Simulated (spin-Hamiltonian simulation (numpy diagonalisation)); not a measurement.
# A phosphorus-centred radical: a simulated EPR spectrum

The curve is the simulated first-derivative EPR signal of a phosphorus-centred radical in a powder at 9.3 GHz. The parameters are chosen ones, not those of a real sample.

Parameters: spin S = 1/2; g = 2.0112, 2.0092 and 2.0053 along x, y and z; A⊥(³¹P) = 1428 MHz and A∥(³¹P) = 1693 MHz; one neighbouring Cs atom with an isotropic coupling of 58.1 MHz and a dipolar one of 1.80 MHz to ¹³³Cs; line width 0.8 mT from peak to peak.

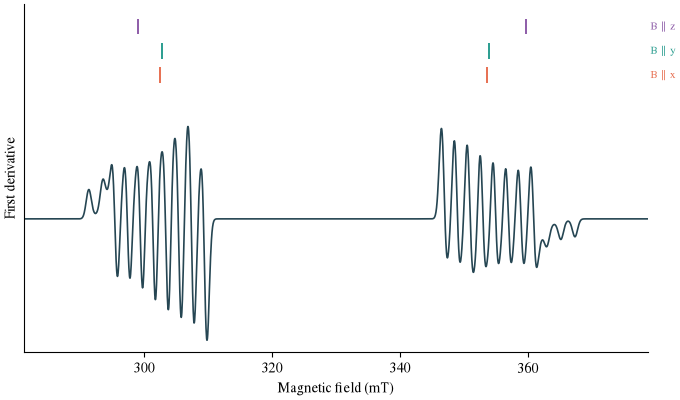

The marks above the curve show where single crystallites absorb with the field along the named axis, the nucleus included, without the splitting by neighbouring nuclei.

## Read from the plot

1. How do the two marks for a field along z give the size of the hyperfine constant?

## Answers

1. They run from 299.0 to 359.7 mT, 60.68 mT a step. With g = 2.005, |A| = g μ_B ΔB / h = 1703 MHz, close to the 1693 MHz put in.
